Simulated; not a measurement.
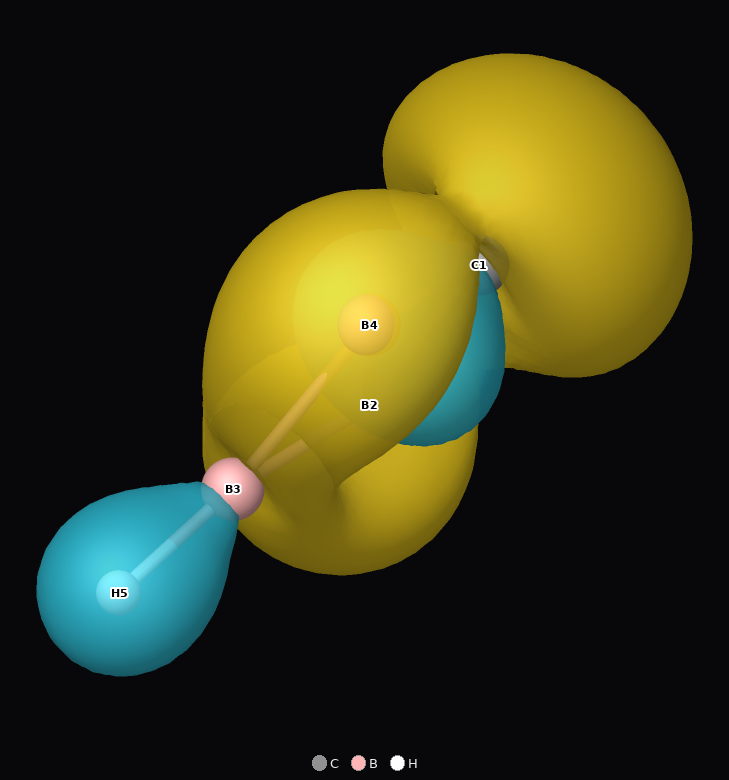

Figure 1: CHB₃ (SMILES B1B2[C+]=[B-]12). The HOMO at ±0.1 Å⁻³ᐟ² (yellow and cyan are the two phases), seen at an oblique angle.

Geometry: B3LYP/6-31G*.

Computed with isolated molecule in a Gaussian basis; Kohn-Sham density functional theory, functional PBE0.

```yaml
atoms:
  - { symbol: C, position_ang: [1.1374, 1.0671, 0.0538] }
  - { symbol: B, position_ang: [0.0491, 0.6685, -0.7434] }
  - { symbol: B, position_ang: [-0.6537, -0.7216, -0.2393] }
  - { symbol: B, position_ang: [0.6281, -0.1297, 0.5896] }
  - { symbol: H, position_ang: [-1.4834, -1.5503, -0.3751] }
```

Question: Where does this orbital lie, and at what energy?

Answer: It lies mainly on C1 (about 55 %), B2 (about 20 %), B4 (about 20 %) and B3 (about 5 %); it is symmetric in the molecular plane (an in-plane orbital: σ, lone-pair or in-plane π type). Its energy is −7.92 eV.

Cost: the run behind this (5 atoms in its input) took 8.1 s (wall time) on one thread of Intel Xeon at 2.5 GHz (Skylake/Cascade Lake). The host was shared with other jobs. The program was a development build.
